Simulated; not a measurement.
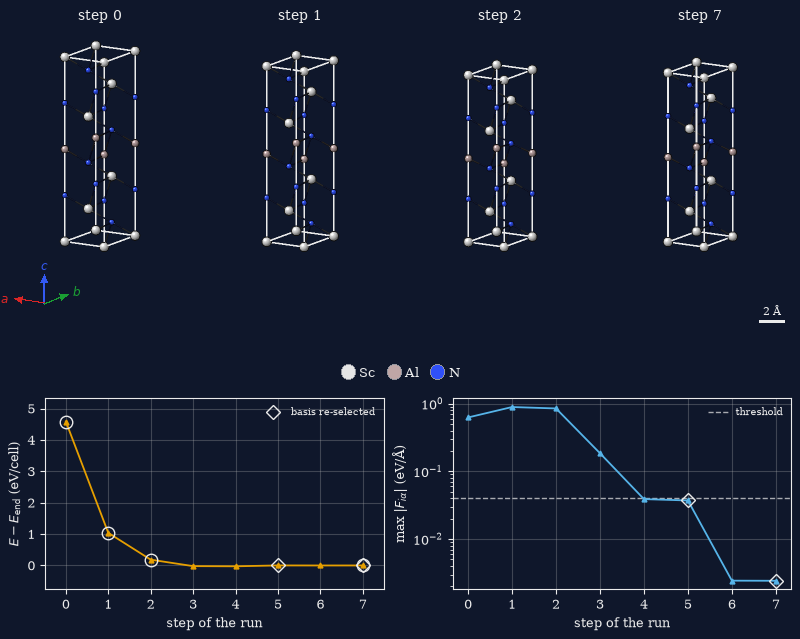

Frames of a relaxation of crystalline Sc5AlN6 (a generated structure, set up in P-3m1) (coarse preliminary run), marked on the history of the run. The picture is a ball-and-stick view of the cell of the calculation, seen from a free direction.

Level of theory: DFT PBE, scalar-relativistic, plane waves, PAW.

The input:
```yaml
crystal:
  lattice:
    - [3.41920685, 0.0, 0.0]
    - [-1.70960343, 2.96111999, 0.0]
    - [0.0, 0.0, 16.75062422]
  atoms:
    - { symbol: Sc, position: [0.33333333, 0.66666667, 0.83333333] }
    - { symbol: Sc, position: [0.66666667, 0.33333333, 0.66666667] }
    - { symbol: Sc, position: [0.33333333, 0.66666667, 0.33333333] }
    - { symbol: Sc, position: [0.66666667, 0.33333333, 0.16666667] }
    - { symbol: Sc, position: [0.0, 0.0, 0.0] }
    - { symbol: Al, position: [0.0, 0.0, 0.5] }
    - { symbol: "N", position: [0.0, 0.0, 0.75] }
    - { symbol: "N", position: [0.33333333, 0.66666667, 0.58333333] }
    - { symbol: "N", position: [0.66666667, 0.33333333, 0.41666667] }
    - { symbol: "N", position: [0.0, 0.0, 0.25] }
    - { symbol: "N", position: [0.33333333, 0.66666667, 0.08333333] }
    - { symbol: "N", position: [0.66666667, 0.33333333, 0.91666667] }
basis:
  ecutwfc: 420
kpoints:
  mp_grid: { grid: [6, 6, 1] }
hamiltonian:
  xc: pbe
scf:
  occupations: { method: gaussian, width: 0.1 }
  lower_state_search: "off"
output:
  forces: true
  stress: true
  eigenvalues: true
relax:
  adjacent_minimum: "off"
  f_tol: 0.04
  max_steps: 70
  cell: { stress_tol: 0.4 }
```

Command:
```bash
dft run input.yaml --threads 1 --pin off --max-ram 2560MiB --backend cpu --events-out ev --progress --plain --runs-dir out
```

**Describe the path.**

The largest moves relative to the cell, 0.15 Å, are those of N8 and N9. N9 goes along +c. Largest moves by element: N 0.15 Å, Sc 0.12 Å. Al stays in place. Cell: a = b 3.419 → 3.148 Å (−7.9 %), c 16.751 → 15.354 Å (−8.3 %). Volume −22.3 %. Among the contacts that change: Al6–N8 2.418 → 2.141 Å, Sc1–Sc1 3.419 → 3.148 Å, Sc1–Sc2 3.419 → 3.190 Å, Sc1–N12 2.418 → 2.240 Å. Bond angles that change, for instance: Al6–N8–Al6 90.0° → 94.7°, N8–Al6–N9 90.0° → 85.3°, N8–Al6–N8 90.0° → 94.7°. The space group stays P-3m1 (No. 164). Over 5 accepted moves (7 points after the start) the energy falls by 4.590 eV per cell of the calculation. The largest force component goes from 0.63 to 0.0024 eV/Å. The pressure goes from −29.79 to 0.00 GPa. At 2 points the geometry stayed and the basis and grid were re-selected for the new cell (energy shift of 27.8 meV per cell of the calculation at most each time). From step 0 to 1: N atoms move most (0.03 Å), volume −13.4 %, energy −3.550 eV per cell of the calculation. From step 1 to 2: N atoms move most (0.18 Å), volume −13.8 %, energy −0.855 eV per cell of the calculation. From step 2 to 7: N atoms move most (0.07 Å), volume +4.1 %, energy −0.185 eV per cell of the calculation.

```
step  E − E(0), meV/atom  largest force component, eV/Å  pressure, GPa  volume, Å³/atom                      note
   0                0.00                         0.6258         -29.79           14.133                          
   1             -295.79                         0.8921         -16.73           12.245                          
   2             -367.08                         0.8503           9.04           10.551                          
   3             -384.23                         0.1857          -0.81           11.052                          
   4             -384.70                         0.0390          -0.11           11.008                          
   5             -382.38                         0.0372          -0.48           11.008  same geometry, new basis
   6             -382.52                         0.0024           0.01           10.983                          
   7             -382.46                         0.0024           0.00           10.983  same geometry, new basis
```

Timing: the PBE cell relaxation behind this (12 atoms in its input) took 81 s of wall time on one thread of Intel Xeon at 2.5 GHz (Skylake/Cascade Lake), with a peak memory of 0.47 GiB. The host was shared, so the time is rough. The program was a development build.
